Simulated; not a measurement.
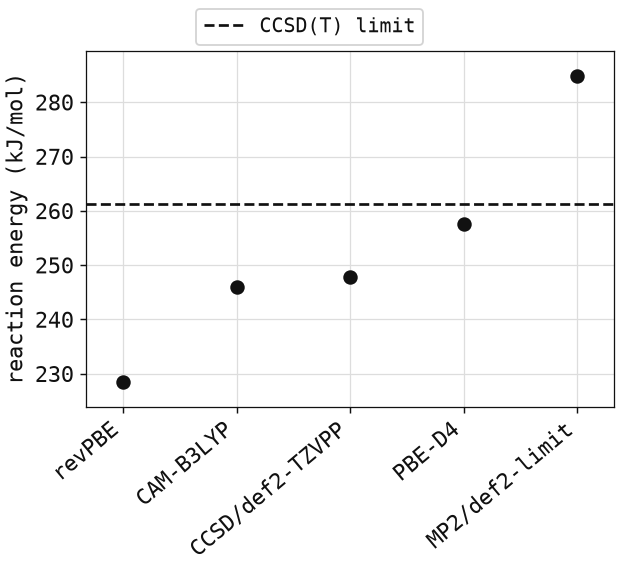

Electronic reaction energy of Si₂H₃SClF₂ (F[SiH](F)S[SiH2]Cl) → SiH₂SF₂ (F[SiH](F)S) + SiHCl ([SiH]Cl) [singlet] (SMILES in brackets) at several levels (functionals in def2-TZVPP unless a basis is named), isolated molecules at PBE0-D4 triple-zeta geometries, minima by their frequencies, no zero-point or thermal terms. The line is frozen-core CCSD(T) at the basis limit (MP2 extrapolated from triple and quadruple zeta, plus CCSD(T) less MP2 in a smaller set). No dispersion term is added to revPBE and CAM-B3LYP. The distance of CCSD/def2-TZVPP to the limit includes basis error. The limit lies 9.3 kJ/mol from CCSD(T)/def2-TZVPP, so the line itself is uncertain by a part of that.

> What range do the values span, the line included?

From 228.5 kJ/mol (revPBE) to 284.9 kJ/mol (MP2/def2-limit).

> Give the values.

| level | kJ/mol | less CCSD(T) limit |
| --- | --- | --- |
| revPBE | 228.5 | −32.7 |
| CAM-B3LYP | 245.9 | −15.3 |
| CCSD/def2-TZVPP | 247.9 | −13.3 |
| PBE-D4 | 257.5 | −3.7 |
| MP2/def2-limit | 284.9 | 23.7 |
| CCSD(T) limit | 261.2 | 0.0 |

Caveats: one conformer of each flexible molecule.
